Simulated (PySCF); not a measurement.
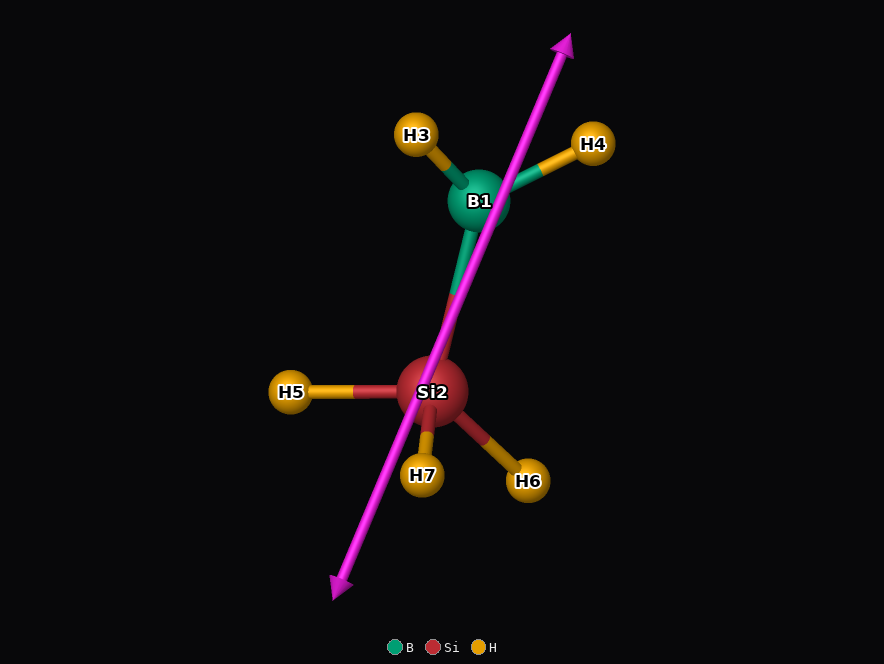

The double arrow shows the direction of the transition dipole to excited singlet state 4 (its length means nothing). Geometry: a frame of a GFN2-xTB molecular-dynamics simulation, not a minimum. Properties computed with TDDFT PBE0/def2-SVPD, vertical, gas phase, core orbitals frozen in the response (PySCF 2.14.0).

### Where does the transition lie, and how strong is it?

6.32 eV (196 nm), oscillator strength 0.092, mainly HOMO−2 → LUMO (weight 0.90); transition dipole 1.96 D.

Run time: the TDDFT PBE0/def2-SVPD run behind this (7 atoms in its input) needed 5.8 s of wall time on one thread (processor not recorded).
